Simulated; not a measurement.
**K on Al(111): change of the work function**

Wanted: Δφ(θ) for K/Al(111), starting from the fcc site.

Program: an electronic-structure code. Level of theory: plane-wave DFT, PBE, built-in PAW. Results are calculated unless marked as measured.

## 1. Starting point

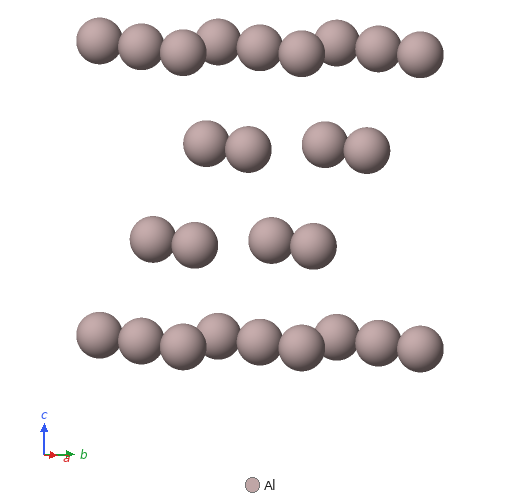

The starting structure, seen from the side, with the c axis up (aluminium light grey). 2×2×1 cells are drawn. Some periodic images of atoms are drawn too.

The cell holds 4 atoms: 4 Al. Cell: a = 2.864 Å, b = 2.864 Å, c = 25.015 Å, α = 90.0°, β = 90.0°, γ = 60.0°. Vacuum lies along c.

## 2. The clean slab

The bare slab comes first, as the zero from which every change is counted. The two lowest layers are held at bulk places and the upper ones relax. The dipole correction removes the false field that a one-sided slab makes across the periodic vacuum, so each face gets a flat vacuum level of its own.

The input, input.yaml:

```yaml
crystal:
  lattice:
    - [2.8637824638, 0.0, 0.0]
    - [1.4318912319, 2.4801083646, 0.0]
    - [0.0, 0.0, 25.0148057707]
  atoms:
    - { symbol: Al, position: [0.0, 0.0, 0.3597869231] }
    - { symbol: Al, position: [0.3333333333, 0.3333333333, 0.4532623077] }
    - { symbol: Al, position: [0.6666666667, 0.6666666667, 0.5467376923] }
    - { symbol: Al, position: [0.0, 0.0, 0.6402130769] }
kpoints:
  mp_grid: { grid: [12, 12, 1] }
hamiltonian:
  xc: pbe
scf:
  occupations: { method: fermi_dirac, width: 0.1 }
  convergence: { dr2_threshold: 1.0e-08 }
efield:
  axis: 3
  dipole_correction: true
  ramp_position: 0.97
  ramp_width: 0.06
relax:
  f_tol: 0.02
  max_steps: 60
  constraints: [{ sites: [0, 1] }]
output:
  write_potential: true
  write_density: true
  volumetric_format: npy
```

Command:

```sh
dft run input.yaml --threads 2 --pin off --max-ram 3072MiB --backend cpu --events-out ev --progress --plain --runs-dir out
```

Numbers of over 12 decimals in the logs are rounded to 6 here.

The log of the run:

```text
Engine: dft, aarch64-unknown-linux-gnu
Pseudopotentials: kind: paw
Pseudopotential: Al, paw, valence charge 3, recommended cutoff 420 eV (normal), Al.paw
Functional definition: PBE
  parameter kappa = 0.804
  parameter beta = 0.066725
  exchange = pbe_x(kappa = kappa, mu = beta*pi^2/3)
  correlation = pbe_c(beta = beta)
Crystal: 4 atoms, lattice volume = 177.667 Å³
Basis set: ecut = 420 eV, 3467 PW (Γ), exchange–correlation on 40×40×360 points (8 copies of the dense FFT grid, shifted against one another)
Bands: 10, of which v1, the nominal top of the filled ones, is band 6 counted from 1 (5 counted from 0)
Symmetry: 6 space group operations
k-points: 19 of 144 (time reversal used)
Non-local potential: Al, projectors of the file, l = 0: 2, l = 1: 2, l = 2: 1
PAW form: soft (Blöchl's): semilocal exchange-correlation on the pseudo side does not see the compensation charge
PAW one-centre angular grid: Al, 110 points (default); XC on 64 Gauss nodes
Initial density: superposition of atomic densities (neutral atoms: chi_scale 0, normalization atom), corrected by the library's trained network
Initial wavefunctions: pseudopotential atomic-orbital guess
Functional: x = pbe(κ = 0.804, μ = 0.219515), c = pbe(β = 0.066725)
SCF iter   1: F=—  HF=-2149.281065 eV  |F-HF|=—  |Δ(HF+E_count)|=         —  Δρ=1.37e-3  dr2=4.13e-2  ethr=1.77e-3  p=-0.000 e·Å  D=-1.79e-14 V/Å  ΔV_dip=0.00 eV  dr2_dipole=1.23e-6  V_vac-E_F(+/−)=3.96/3.96 eV  ⟨swp⟩=8.2  Hψ=1709  notcnv=0
efield: sawtooth ramp at fractional position 0.9700 (set: `efield.ramp_position`, or a place that a band, a saddle search or an elastic batch's reference lends), width 0.0600; the density the first Hamiltonian is built on has a dipole p = -0.000 e·Å; the dipole correction subtracts the counter field D = -1.79e-14 V/Å, which shifts the + side's vacuum level by +0.00 eV against the − side's; the planar-averaged density in the ramp window peaks in size at 6.8e-6 e/Å³
preconditioner: auto → LDOS  [metal: Δε(μ)=0.035 eV  Ē_g=6.481 eV  σ=0.100 eV  W_gap=0.09  n_scr=12 (ndim 8)  ℏωp=9.7 eV  f_vac=0.517  D(μ)=1.93/eV (n_scr^D=10)  β→1.0]
SCF iter   2: F=—  HF=-2149.278663 eV  |F-HF|=—  |Δ(HF+E_count)|=   2.40e-3  Δρ=4.15e-4  dr2=5.50e-4  ethr=3.44e-4  p=-0.000 e·Å  D=-2.16e-5 V/Å  ΔV_dip=0.00 eV  dr2_dipole=9.76e-7  V_vac-E_F(+/−)=4.05/4.05 eV  ⟨swp⟩=1.4  Hψ=364  notcnv=0
SCF iter   3: F=—  HF=-2149.278781 eV  |F-HF|=—  |Δ(HF+E_count)|=   1.18e-4  Δρ=1.46e-4  dr2=1.74e-4  ethr=4.59e-6  p=-0.000 e·Å  D=-1.13e-5 V/Å  ΔV_dip=0.00 eV  dr2_dipole=2.70e-9  V_vac-E_F(+/−)=4.05/4.05 eV  ⟨swp⟩=2.3  Hψ=349  notcnv=0
SCF iter   4: F=—  HF=-2149.278775 eV  |F-HF|=—  |Δ(HF+E_count)|=   6.37e-6  Δρ=2.72e-5  dr2=6.01e-6  ethr=1.45e-6  p=-0.000 e·Å  D=-4.98e-6 V/Å  ΔV_dip=0.00 eV  dr2_dipole=2.16e-9  V_vac-E_F(+/−)=4.05/4.05 eV  ⟨swp⟩=2.6  Hψ=311  notcnv=0
SCF iter   5: F=—  HF=-2149.278723 eV  |F-HF|=—  |Δ(HF+E_count)|=   5.23e-5  Δρ=8.22e-6  dr2=2.22e-7  ethr=5.01e-8  p=-0.000 e·Å  D=-2.02e-6 V/Å  ΔV_dip=0.00 eV  dr2_dipole=6.55e-11  V_vac-E_F(+/−)=4.05/4.05 eV  ⟨swp⟩=2.3  Hψ=315  notcnv=0
SCF iter   6: F=—  HF=-2149.278723 eV  |F-HF|=—  |Δ(HF+E_count)|=   3.20e-7  Δρ=1.90e-6  dr2=2.67e-8  ethr=1.85e-9  p=-0.000 e·Å  D=-6.70e-7 V/Å  ΔV_dip=0.00 eV  dr2_dipole=6.04e-14  V_vac-E_F(+/−)=4.05/4.05 eV  ⟨swp⟩=2.4  Hψ=314  notcnv=0
SCF iter   7: F=-2149.278723 eV  HF=-2149.278723 eV  |F-HF|=4.17e-9  |Δ(HF+E_count)|=   1.69e-8  Δρ=3.93e-7  dr2=9.44e-10  ethr=8.33e-11  p=-0.000 e·Å  D=-5.94e-8 V/Å  ΔV_dip=0.00 eV  dr2_dipole=3.99e-16  V_vac-E_F(+/−)=4.05/4.05 eV  ⟨swp⟩=9.1  Hψ=1233  notcnv=0
SCF 1 converged in 7 iterations: F = -2149.278723 eV  dr2 = 9.44e-10
  greatest PAW one-centre occupation: 0.462 electrons in one spin orbital (limit 2), on the Al atom at site 0 (counted from 0), in its partial waves of l = 0
relax step   1: F+E_penalty+E_count = -2149.27872285 eV  Δ(F+E_penalty+E_count) = +0.000e0 eV  max|allowed force component| = 1.320e-1 eV/Å  Δτ_max = 0.0000 Å  (7 SCF iters, accepted)
Initial density: handed on by an earlier stage of this run
Initial wavefunctions: those handed on with the density
iter 1 solved again at ethr=3.27e-4 eV; its pass at ethr=3.10e-3 eV (dr2=3.92e-2 eV) is discarded
SCF iter   1: F=—  HF=-2149.285075 eV  |F-HF|=—  |Δ(HF+E_count)|=         —  Δρ=1.34e-3  dr2=3.83e-2  ethr=3.27e-4  p=-0.000 e·Å  D=-6.16e-8 V/Å  ΔV_dip=0.00 eV  dr2_dipole=4.72e-3  V_vac-E_F(+/−)=4.05/4.05 eV  ⟨swp⟩=1.2  Hψ=1170  notcnv=0
efield: sawtooth ramp at fractional position 0.9700 (set: `efield.ramp_position`, or a place that a band, a saddle search or an elastic batch's reference lends), width 0.0600; the density the first Hamiltonian is built on has a dipole p = -0.000 e·Å; the dipole correction subtracts the counter field D = -6.16e-8 V/Å, which shifts the + side's vacuum level by +0.00 eV against the − side's; the planar-averaged density in the ramp window peaks in size at 1.7e-7 e/Å³
preconditioner: auto → LDOS  [metal: Δε(μ)=0.063 eV  Ē_g=6.503 eV  σ=0.100 eV  W_gap=0.15  n_scr=12 (ndim 8)  ℏωp=9.7 eV  f_vac=0.521  D(μ)=1.95/eV (n_scr^D=10)  β→1.0]
SCF iter   2: F=—  HF=-2149.281981 eV  |F-HF|=—  |Δ(HF+E_count)|=   3.09e-3  Δρ=4.25e-4  dr2=1.25e-3  ethr=3.19e-4  p=0.000 e·Å  D=1.81e-7 V/Å  ΔV_dip=-0.00 eV  dr2_dipole=2.59e-4  V_vac-E_F(+/−)=4.03/4.03 eV  ⟨swp⟩=2.1  Hψ=258  notcnv=0
SCF iter   3: F=—  HF=-2149.281851 eV  |F-HF|=—  |Δ(HF+E_count)|=   1.31e-4  Δρ=1.92e-4  dr2=2.96e-4  ethr=1.04e-5  p=0.000 e·Å  D=6.48e-5 V/Å  ΔV_dip=-0.00 eV  dr2_dipole=1.61e-6  V_vac-E_F(+/−)=4.02/4.02 eV  ⟨swp⟩=2.4  Hψ=337  notcnv=0
SCF iter   4: F=—  HF=-2149.281824 eV  |F-HF|=—  |Δ(HF+E_count)|=   2.69e-5  Δρ=2.12e-5  dr2=3.32e-6  ethr=2.46e-6  p=0.000 e·Å  D=8.41e-5 V/Å  ΔV_dip=-0.00 eV  dr2_dipole=8.91e-8  V_vac-E_F(+/−)=4.02/4.02 eV  ⟨swp⟩=2.3  Hψ=272  notcnv=0
SCF iter   5: F=—  HF=-2149.281817 eV  |F-HF|=—  |Δ(HF+E_count)|=   7.07e-6  Δρ=7.09e-6  dr2=1.96e-7  ethr=2.77e-8  p=0.000 e·Å  D=7.28e-5 V/Å  ΔV_dip=-0.00 eV  dr2_dipole=1.98e-8  V_vac-E_F(+/−)=4.02/4.02 eV  ⟨swp⟩=2.4  Hψ=343  notcnv=0
SCF iter   6: F=—  HF=-2149.281817 eV  |F-HF|=—  |Δ(HF+E_count)|=   1.41e-7  Δρ=1.35e-6  dr2=1.11e-8  ethr=1.64e-9  p=0.000 e·Å  D=6.54e-5 V/Å  ΔV_dip=-0.00 eV  dr2_dipole=2.52e-11  V_vac-E_F(+/−)=4.02/4.02 eV  ⟨swp⟩=2.5  Hψ=297  notcnv=0
SCF iter   7: F=-2149.281817 eV  HF=-2149.281817 eV  |F-HF|=2.27e-9  |Δ(HF+E_count)|=   5.33e-9  Δρ=3.42e-7  dr2=8.96e-10  ethr=8.33e-11  p=0.000 e·Å  D=6.31e-5 V/Å  ΔV_dip=-0.00 eV  dr2_dipole=4.00e-14  V_vac-E_F(+/−)=4.02/4.02 eV  ⟨swp⟩=9.1  Hψ=1237  notcnv=0
SCF 2 converged in 7 iterations: F = -2149.281817 eV  dr2 = 8.96e-10
  greatest PAW one-centre occupation: 0.463 electrons in one spin orbital (limit 2), on the Al atom at site 3 (counted from 0), in its partial waves of l = 0
relax step   2: F+E_penalty+E_count = -2149.28181683 eV  Δ(F+E_penalty+E_count) = -3.094e-3 eV  max|allowed force component| = 5.697e-2 eV/Å  Δτ_max = 0.0619 Å  (7 SCF iters, accepted)
SCF iter   1: F=—  HF=-2149.282212 eV  |F-HF|=—  |Δ(HF+E_count)|=         —  Δρ=2.15e-4  dr2=1.06e-3  ethr=4.10e-5  p=0.000 e·Å  D=6.31e-5 V/Å  ΔV_dip=-0.00 eV  dr2_dipole=1.83e-4  V_vac-E_F(+/−)=4.02/4.02 eV  ⟨swp⟩=2.3  Hψ=665  notcnv=0
efield: sawtooth ramp at fractional position 0.9700 (set: `efield.ramp_position`, or a place that a band, a saddle search or an elastic batch's reference lends), width 0.0600; the density the first Hamiltonian is built on has a dipole p = 0.000 e·Å; the dipole correction subtracts the counter field D = 6.31e-5 V/Å, which shifts the + side's vacuum level by -0.00 eV against the − side's; the planar-averaged density in the ramp window peaks in size at 5.2e-8 e/Å³
preconditioner: auto → LDOS  [metal: Δε(μ)=0.068 eV  Ē_g=6.492 eV  σ=0.100 eV  W_gap=0.16  n_scr=12 (ndim 8)  ℏωp=9.7 eV  f_vac=0.520  D(μ)=1.91/eV (n_scr^D=10)  β→1.0]
SCF iter   2: F=—  HF=-2149.282107 eV  |F-HF|=—  |Δ(HF+E_count)|=   1.06e-4  Δρ=1.28e-4  dr2=8.40e-5  ethr=8.83e-6  p=0.000 e·Å  D=7.97e-5 V/Å  ΔV_dip=-0.00 eV  dr2_dipole=8.16e-7  V_vac-E_F(+/−)=4.02/4.02 eV  ⟨swp⟩=1.6  Hψ=363  notcnv=0
SCF iter   3: F=—  HF=-2149.282096 eV  |F-HF|=—  |Δ(HF+E_count)|=   1.10e-5  Δρ=2.29e-5  dr2=9.95e-6  ethr=7.00e-7  p=-0.000 e·Å  D=-1.38e-5 V/Å  ΔV_dip=0.00 eV  dr2_dipole=1.95e-6  V_vac-E_F(+/−)=4.02/4.02 eV  ⟨swp⟩=2.7  Hψ=381  notcnv=0
SCF iter   4: F=—  HF=-2149.282096 eV  |F-HF|=—  |Δ(HF+E_count)|=   1.36e-7  Δρ=5.61e-6  dr2=6.74e-7  ethr=8.29e-8  p=-0.000 e·Å  D=-3.55e-5 V/Å  ΔV_dip=0.00 eV  dr2_dipole=1.17e-7  V_vac-E_F(+/−)=4.02/4.02 eV  ⟨swp⟩=1.4  Hψ=224  notcnv=0
SCF iter   5: F=-2149.282096 eV  HF=-2149.282096 eV  |F-HF|=7.76e-9  |Δ(HF+E_count)|=   4.75e-8  Δρ=9.72e-7  dr2=3.57e-9  ethr=8.33e-11  p=-0.000 e·Å  D=-4.17e-5 V/Å  ΔV_dip=0.00 eV  dr2_dipole=5.02e-10  V_vac-E_F(+/−)=4.02/4.02 eV  ⟨swp⟩=8.5  Hψ=1456  notcnv=0
SCF 3 converged in 5 iterations: F = -2149.282096 eV  dr2 = 3.57e-9
  greatest PAW one-centre occupation: 0.463 electrons in one spin orbital (limit 2), on the Al atom at site 0 (counted from 0), in its partial waves of l = 0
relax step   3: F+E_penalty+E_count = -2149.28209604 eV  Δ(F+E_penalty+E_count) = -2.792e-4 eV  max|allowed force component| = 2.389e-3 eV/Å  Δτ_max = 0.0093 Å  (5 SCF iters, accepted)
NSCF: frozen V_eff on 19 k-points
the band table was solved once a step of the walk had ended and its energy, with any forces and stress, was formed, with the checks that follow a solve (2032 applications of the Hamiltonian). They found nothing against the state; the energy, forces and stress were not computed again (output.eigenvalues in the input reference)
WARN: The input density's exchange-correlation potential varies sharply where the density is thin. Do not read a vacuum level from v_tot or v_xc, or from such a field of the output density. On a cell that repeats whose density bears no net charge and no dipole along the vacuum's axis use v_es (v_loc + v_h of the components); under efield.dipole_correction with no amplitude use v_es + v_field, which holds any external [...]
SCF converged after 5 iterations
Free energy (F): -2149.282096 eV
Harris-Foulkes:  -2149.282096 eV  (|F-HF|=7.76e-9)
Internal energy: -2149.219587 eV  (E = F + TS)
E sigma→0 (E₀):  -2149.250841 eV
Entropy (-TS):   -0.062509 eV (-15.627 meV/atom)
Fermi energy:    0.479266 eV
Dipole field:    D = -0.000074 V/Å  (p = -0.000072 e·Å, saw-weighted, corrected)
Work function:   Φ+ = 4.0205 eV   Φ− = 4.0187 eV
Levels:          The Fermi level and band energies are counted from a zero that moves with the ramp; work functions are not
--- Per-component energies (eV) ---
  E_band       = -44.413710
  E_kinetic    = 87.546439
  E_local      = -3014.590169  (includes V_loc(G=0)·N_el)
  E_nonlocal   = 41.703702
  E_hartree    = 1484.218618
  E_xc         = -156.809171
  E_vxc        = -112.957825  (∫ρ·V_xc dr)
  E_paw        = -1869.225999  (= ΣΔE_a)
  E_vpaw       = -14.554873  (= ΣTr[D̂ρ^β])
  E_aug_tail   = -0.000009  (compensation charges beyond the density's cutoff)
  E_efield     = 0.000000  (sawtooth field / dipole correction)
  E_vefield    = -0.000024  (∫n·V_field dr)
  E_ewald      = 1277.937003
  E_smearing   = -0.062509  (= −TS)
  E_closure    = 0.000000  (closes the sum)
  Σ components = -2149.282096   (vs F -2149.282096, Δ=0.00e0)
--- Forces (eV/Å), atoms counted from 1 ---
  atom   1  Al     0.00000000     0.00000000     0.01001899
  atom   2  Al    -0.00000000     0.00000000    -0.01099803
  atom   3  Al    -0.00000000     0.00000000    -0.00139940
  atom   4  Al    -0.00000000    -0.00000000     0.00238924
  max |Σ_I F_I| component: 1.08e-5 eV/Å
--- Band table (eV; the first three rows and the last of 19) ---
  k-point 0: bands = ["-10.3221", "-9.2285", "-7.6200", "-5.3461", "-2.8883", "0.0394", "2.5925", "4.0136", "4.4355", "5.4494"]
  k-point 1: bands = ["-10.1555", "-9.0628", "-7.4556", "-5.1818", "-2.7320", "0.1950", "2.7478", "4.1769", "4.6017", "5.6108"]
  k-point 2: bands = ["-9.6568", "-8.5668", "-6.9634", "-4.6912", "-2.2635", "0.6555", "3.1920", "4.6420", "5.0801", "5.6506"]
  k-point 18: bands = ["-2.6054", "-2.5276", "-2.5272", "-1.6010", "-1.5972", "-1.4746", "-0.1635", "-0.1632", "0.8321", "2.3628"]
--- Relaxed structure (3 steps of the walk, 3 accepted, 0 SCFs on fresh bases) ---
  F+E_penalty+E_count = -2149.28209604 eV   max|allowed force component| = 2.389e-3 eV/Å
  atoms:
    - { symbol: Al, position: [0.0, 0.0, 0.3597869231] }
    - { symbol: Al, position: [0.333333, 0.333333, 0.453262] }
    - { symbol: Al, position: [0.666667, 0.666667, 0.544636] }
    - { symbol: Al, position: [0, 0, 0.637923] }
```

The job ended after 4.4 s (2 threads of Arm Neoverse V2, shared host; peak memory 0.34 GiB; 8.6 s of CPU time).

The steps of the relaxation:

```csv
step,energy less that of the first step (eV),largest force component (eV/Å)
1,0.0000,0.1320
2,-0.0031,0.0570
3,-0.0034,0.0024
```

The run keeps the 6 symmetry operations that it works with, so distortions that break them were not tested.

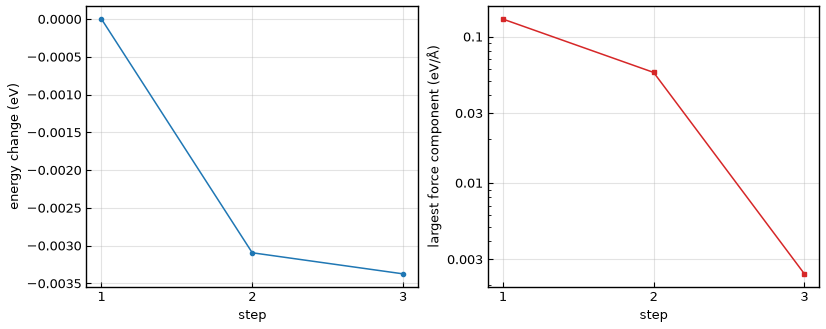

Energy and largest force along the relaxation.

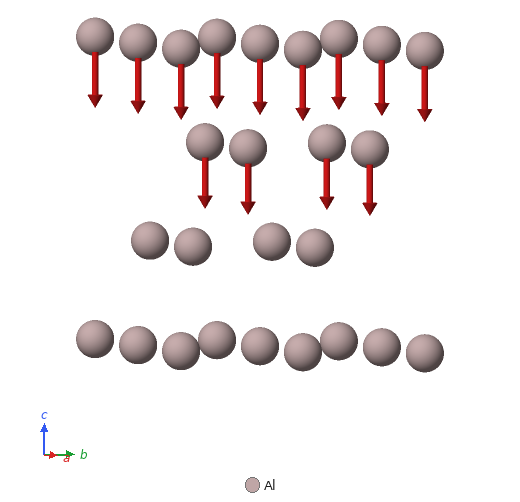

Displacements in the relaxation, exaggerated; the longest in the cell stands for 0.06 Å. 2×2×1 cells are drawn. Some periodic images of atoms are drawn too.

The atoms that moved most (Å):

```csv
atom,dx,dy,dz,length
Al4,0.000,0.000,-0.057,0.057
Al3,0.000,0.000,-0.053,0.053
```

Final coordinates:

```xyz
4
Lattice="2.8638 0.0000 0.0000 1.4319 2.4801 0.0000 0.0000 0.0000 25.0148" Properties=species:S:1:pos:R:3
Al    0.0000    0.0000    9.0000
Al    1.4319    0.8267   11.3383
Al    2.8638    1.6534   13.6240
Al    0.0000    0.0000   15.9575
```

Numbers from this step:

```
energy at zero smearing   : -2149.2508 eV
work function, upper face : 4.021 eV
dipole along the normal   : -7.24e-5 e·Å
```

Running mean over 2.338 Å of the planar mean; the ramp of the sawtooth is left out. The electron's electrostatic potential energy less the Fermi level by z:

```csv
z (Å),electron's electrostatic potential energy less the Fermi level (eV)
4,4.02
5,4.01
6,3.92
7,2.91
8,-1.37
9,-4.40
10,-4.58
11,-4.61
12,-4.78
13,-4.77
14,-4.62
15,-4.59
16,-4.37
17,-1.17
18,3.02
19,3.93
20,4.01
21,4.02
```

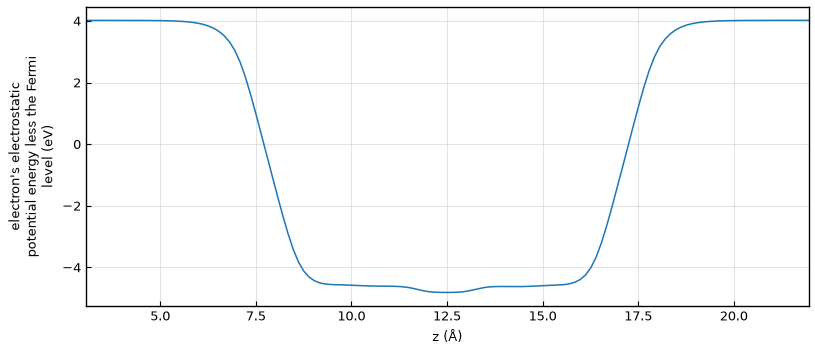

Electron's electrostatic potential energy less the Fermi level, plotted against z.

The relaxation took 3 steps and lowered the energy by 0.0034 eV; the largest force on the free atoms ends at 0.0024 eV/Å.

The work function of the upper face is 4.02 eV.

(Continued in part 2 of 3.)

[Logs are printed without paths, hosts, clocks, repeated set-up lines and the standing remarks that a program may print on its own settings, such as how far it seeks lower states.]

[Hosts, paths, dates, database ids (printed as entryN), source tags and the programs' standing remarks are cut or masked in the printed files.]

[Maps of the electrostatic potential energy from the program leave out the sawtooth potential of an applied field or a dipole correction, so their vacuum need not be flat; planar profiles and work functions include it.]
